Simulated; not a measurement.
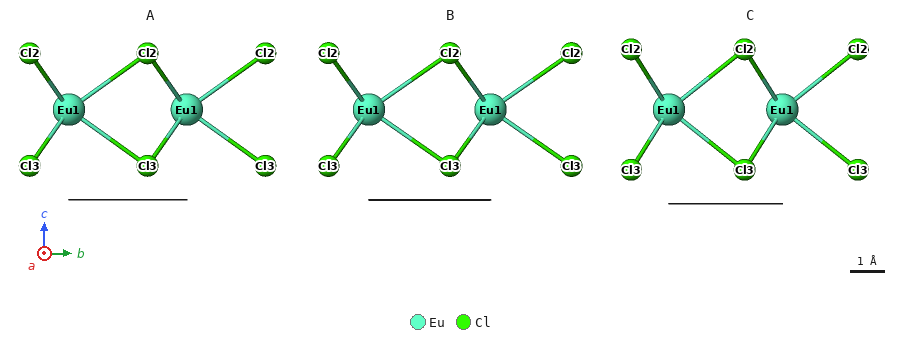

3 geometries from one relaxation of a slab of composition EuCl2, in shuffled order. Style: ball-and-stick. Shown: the cell of the calculation, outlined in the plane, without the vacuum, along the a axis.

All numbers below come from an electronic-structure code, DFT PBE+U+D3(BJ), scalar-relativistic, plane waves, PAW. Set-up: plane-wave cutoff 420 eV; k-point mesh 9 × 9 × 1; occupations gaussian; smearing width 0.02 eV; U Eu 6.0 eV; collinear spin; cell and atoms relaxed; force threshold 0.005 eV/Å; at most 80 steps.

Question: Put them in the order of the run, from the start to the converged end.

Answer: C, A, B. They are steps 0, 1, 4, at +0.175 eV per cell of the calculation, +46.2 meV per cell of the calculation relative to the last. The largest moves relative to the cell and the layer's centre, 0.11 Å, are those of Cl2 and Cl3. Cl2 goes along the normal (−c). Eu stays in place. In the plane the drawn cell goes a 3.854 → 4.131 Å (+7.2 %), b 3.854 → 4.131 Å (+7.2 %). Some distances before and after: Eu1–Cl2 2.845 → 2.907 Å. Among the angles between lasting bonds that change: Cl2–Eu1–Cl3 77.1° → 69.7°, Eu1–Cl3–Eu1 85.3° → 90.6°, Cl2–Eu1–Cl2 85.3° → 90.6°. The energy falls by 0.175 eV per cell of the calculation in 3 accepted moves (4 points after the start). Largest force component: 0.17 eV/Å at the start, 0.0002 eV/Å at the end. The SCF was repeated once at an unchanged geometry on a basis and grid sized afresh for the cell, which shifted the energy by 3.1 meV per cell of the calculation at most. The run took 37 s on 4 threads of Arm Neoverse V2, on a shared host, peak memory 0.94 GiB.
